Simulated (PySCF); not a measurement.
C8H8OS

```yaml
atoms:
  - { symbol: C, position_ang: [3.0512, -0.4869, 0.6006] }
  - { symbol: C, position_ang: [2.3210, 0.3503, -0.1010] }
  - { symbol: S, position_ang: [1.3819, -0.2516, -1.5413] }
  - { symbol: O, position_ang: [1.5965, -1.6973, -1.5896] }
  - { symbol: C, position_ang: [-0.1944, 0.0072, -0.6514] }
  - { symbol: C, position_ang: [-0.8249, -1.0803, -0.0802] }
  - { symbol: C, position_ang: [-2.0191, -0.8957, 0.5947] }
  - { symbol: C, position_ang: [-2.5709, 0.3718, 0.6862] }
  - { symbol: C, position_ang: [-1.9360, 1.4557, 0.0999] }
  - { symbol: C, position_ang: [-0.7418, 1.2755, -0.5770] }
  - { symbol: H, position_ang: [3.0755, -1.5280, 0.3163] }
  - { symbol: H, position_ang: [3.6328, -0.1936, 1.4582] }
  - { symbol: H, position_ang: [2.2243, 1.4073, 0.0794] }
  - { symbol: H, position_ang: [-0.3701, -2.0551, -0.1778] }
  - { symbol: H, position_ang: [-2.5185, -1.7395, 1.0468] }
  - { symbol: H, position_ang: [-3.5026, 0.5161, 1.2128] }
  - { symbol: H, position_ang: [-2.3733, 2.4407, 0.1675] }
  - { symbol: H, position_ang: [-0.2404, 2.1098, -1.0449] }
```

Geometry: GFN2-xTB.

Theory: PBE0/pcSseg-1, SCF density, in a chloroform solvent model, non-relativistic (PySCF).

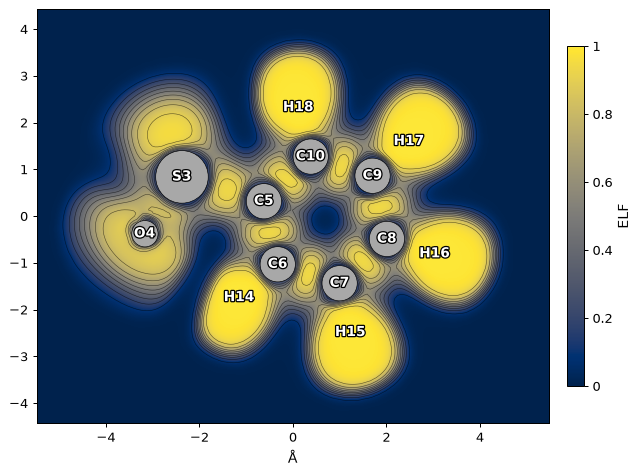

Figure 1. ELF on the plane of atoms C9, C10 and H18. Grey discs cover the atomic cores.

Q: What does the map show?

A: The plane passes through S, O, C and H nuclei.
S–O (1.46 Å): the ELF peaks at about 0.80 between the atoms: a polar covalent bond.
C–S (1.83 Å): the ELF peaks at about 0.95 between the atoms, as expected for localised, covalent bonding.
C–H (1.08 Å): the ELF climbs to about 1 towards the hydrogen, as it does in any bond to H: an ordinary covalent bond to hydrogen.
C–C (1.38 Å): the ELF peaks at about 0.95 between the atoms (a covalent bond).
The ELF also peaks beside O4 and S3, away from the bonds: lone-pair regions.

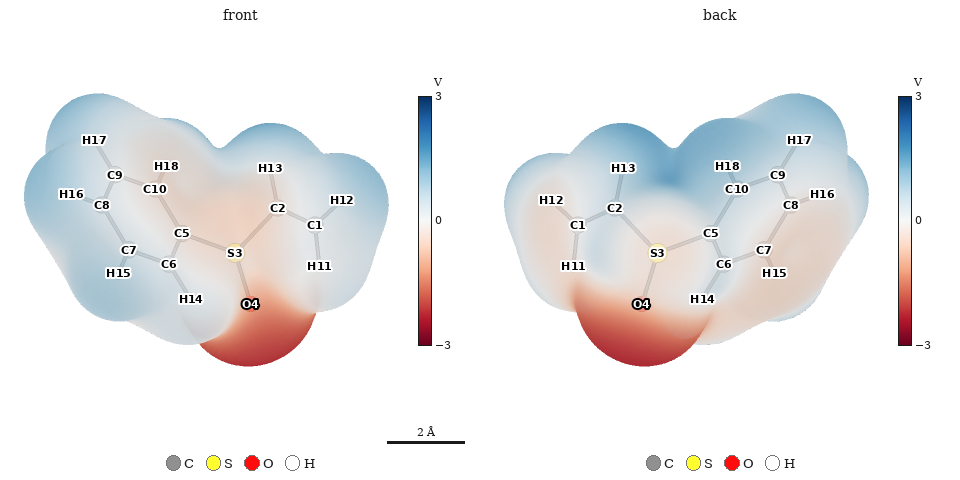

Figure 2. The molecular electrostatic potential painted on the density surface at 0.002 e/bohr³, seen from the front and from behind; red is negative and blue positive.

Q: Which sites attract a positive test charge, and which a negative one?

A: A positive charge is drawn to the negative regions and a negative charge to the positive ones. The most negative region (about −2.2 V) lies over O4, the most positive (about +1.6 V) over C2, S3, H13 and H18. O4 is a likely acceptor of a hydrogen bond.

Q: What dipole moment does the calculation give?

A: Its dipole moment is 4.41 D.

The PBE0/pcSseg-1 NMR shielding run behind this (18 atoms in its input) took 53 s (wall time) on one thread of Intel Xeon Platinum 8488C, with a peak memory of 1.2 GiB. The host was shared with other jobs.
